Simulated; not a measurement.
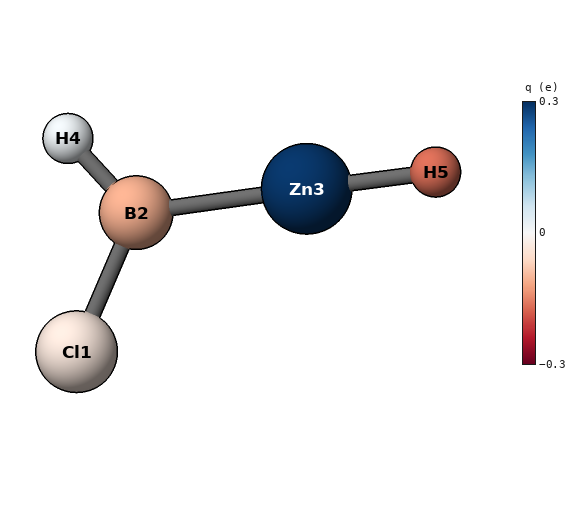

Atoms are coloured by their Mulliken charges. Computed geometry: PBE-D4/def2-SVP optimisation. No frequency run is at hand to confirm it as a minimum. Properties computed with RKS PBE-D4/def2-SVP.

List the Mulliken charges.

| atom | value (e) |
| --- | --- |
| Cl1 | −0.03 |
| B2 | −0.11 |
| Zn3 | 0.29 |
| H4 | 0.02 |
| H5 | −0.17 |

Mulliken values depend strongly on the basis set and can even reverse the polarity of a bond.

The run behind this (5 atoms in its input) took 28 s of wall time on 2 threads of Intel Xeon at 2.5 GHz. The host was shared, so the time is rough. The program was a development build.
